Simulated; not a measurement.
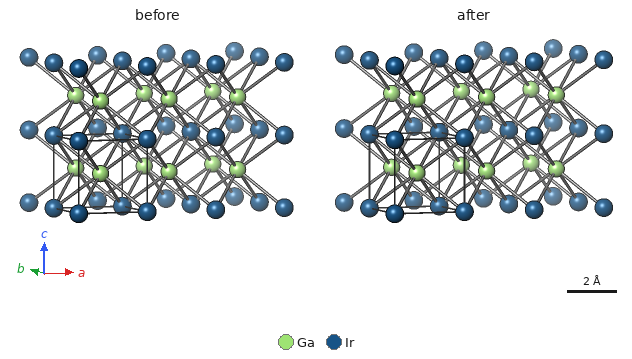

The structure of crystalline GaIr (a generated structure, set up in Pm-3m) (coarse preliminary run) before (left) and after (right) a relaxation, at one scale.

The picture is a ball-and-stick view of the cell of the calculation, repeated 3 × 2 × 2 with one cell outlined, seen from a free direction.

All numbers below come from DFT PBE, scalar-relativistic, plane waves, PAW. Set-up: plane-wave cutoff 420 eV; k-point mesh 6 × 6 × 6; occupations gaussian; smearing width 0.1 eV; no spin polarisation; cell and atoms relaxed; force threshold 0.04 eV/Å; at most 70 steps.

**Describe what moved and what it gained.**

The energy falls by 51.9 meV per cell of the calculation in 3 accepted moves (4 points after the start). All forces vanish by symmetry, so only the cell relaxes. Pressure: 12.47 GPa at the start and 0.00 GPa at the end. At 1 point the geometry stayed and the basis and grid were re-selected for the new cell (energy shift of 0.8 meV per cell of the calculation at most each time). The atoms keep their places relative to the cell (all moves are under 0.005 Å). Cell: a = b = c 3.006 → 3.057 Å (+1.7 %). Volume +5.2 %. Some distances before and after: Ga–Ir 2.603 → 2.647 Å. The space group stays Pm-3m (No. 221).

Run time: the PBE cell relaxation behind this (2 atoms in its input) took 10 s of wall time on one thread of Intel Xeon at 2.5 GHz (Skylake/Cascade Lake), with a peak memory of 0.32 GiB. The command was `dft run input.yaml --threads 1 --pin off --max-ram 2560MiB --backend cpu --events-out ev --progress --plain --runs-dir out`. The host was shared with other jobs. The program was a development build.
